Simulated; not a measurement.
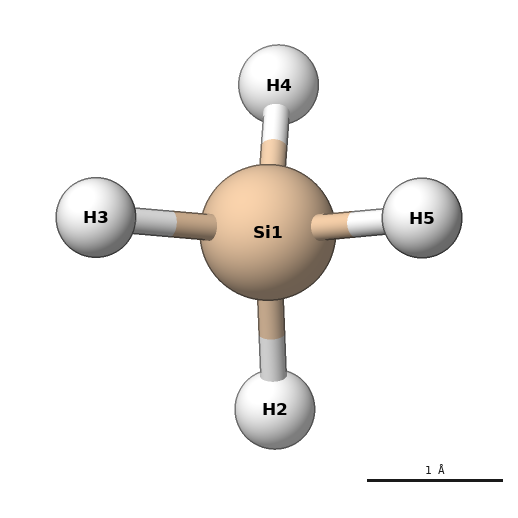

Orthographic view with a scale bar. The computed structure is the end point of a PBE0-D4/def2-TZVP optimisation.

Write Cartesian coordinates in Å in the frame of the picture: x to the right, y up, z towards the viewer, origin at the mean of the atomic positions.

```xyz
5
SiH4
Si   0.00   0.00   0.00
H    0.05  -1.31  -0.69
H   -1.27   0.11   0.75
H    0.08   1.09  -1.00
H    1.14   0.11   0.94
```

The PBE0-D4/def2-TZVP relaxation behind this (5 atoms in its input) needed 0.85 s of wall time on 4 threads of Arm Neoverse V1. The host was shared, and the program was a development build.
